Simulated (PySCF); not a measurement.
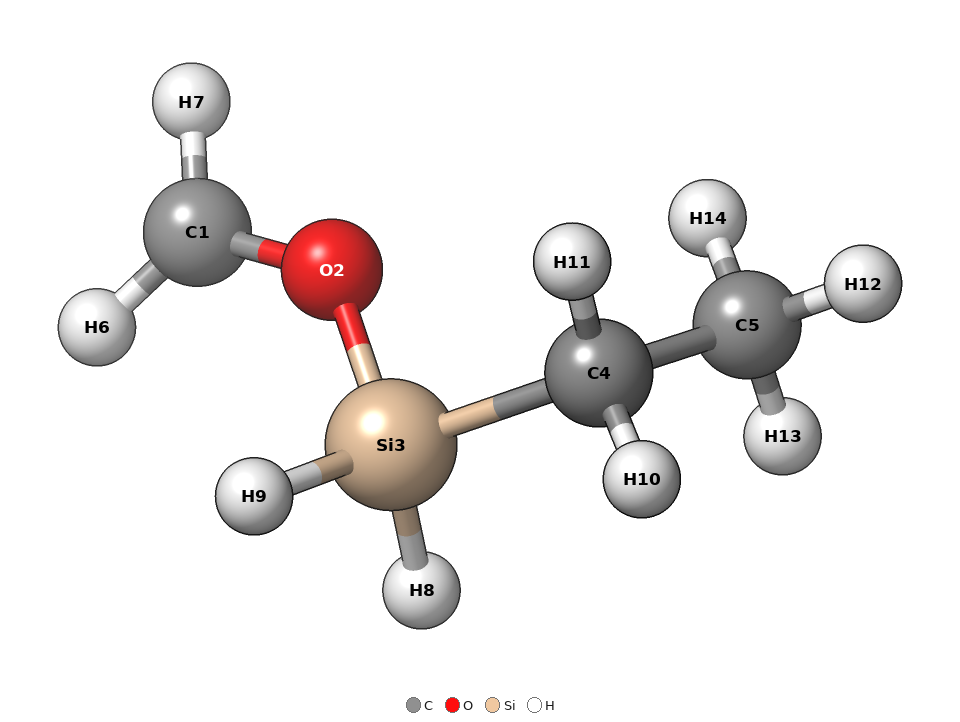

Charge 0, doublet. Computed geometry: GFN2-xTB optimisation. No frequency run is at hand to confirm it as a minimum. Computed with UKS B3LYP, pcH-1 on C H O Si, non-relativistic (PySCF 2.14.0). Fermi-contact and spin-dipolar terms alone, no spin-orbit part.

**Which nucleus has the largest dipolar (anisotropic) hyperfine coupling?**

13C at C1: principal values −80.2, −78.2, 158.3 MHz.

List the isotropic and dipolar parts for the nuclei with the largest dipolar parts, one of each equivalent set.

```json
{"atom": "C1", "isotope": "13C", "a_iso (MHz)": "85.8", "dipolar part (MHz)": "−80.2, −78.2, 158.3"}
{"atom": "O2", "isotope": "17O", "a_iso (MHz)": "−13.5", "dipolar part (MHz)": "−56.3, 27.5, 28.9"}
{"atom": "H6", "isotope": "1H", "a_iso (MHz)": "−64.5", "dipolar part (MHz)": "−38.2, 0.3, 37.8"}
{"atom": "H7", "isotope": "1H", "a_iso (MHz)": "−65.5", "dipolar part (MHz)": "−38.1, 0.2, 37.9"}
{"atom": "H8", "isotope": "1H", "a_iso (MHz)": "8.2", "dipolar part (MHz)": "−2.4, −2.0, 4.4"}
{"atom": "H9", "isotope": "1H", "a_iso (MHz)": "7.7", "dipolar part (MHz)": "−2.3, −2.0, 4.4"}
{"atom": "H14", "isotope": "1H", "a_iso (MHz)": "0.3", "dipolar part (MHz)": "−1.5, −1.3, 2.8"}
{"atom": "H11", "isotope": "1H", "a_iso (MHz)": "1.0", "dipolar part (MHz)": "−1.3, −1.2, 2.5"}
```

The geometry is semi-empirical. Around Si such bond lengths and angles can be off by a tenth of an ångström or more and by several degrees, and values that hang on the shape move with them.

The PySCF run behind this (14 atoms in its input) took 43 s on one thread of Arm Neoverse V1, with a peak memory of 0.76 GiB. The host was shared with other jobs.
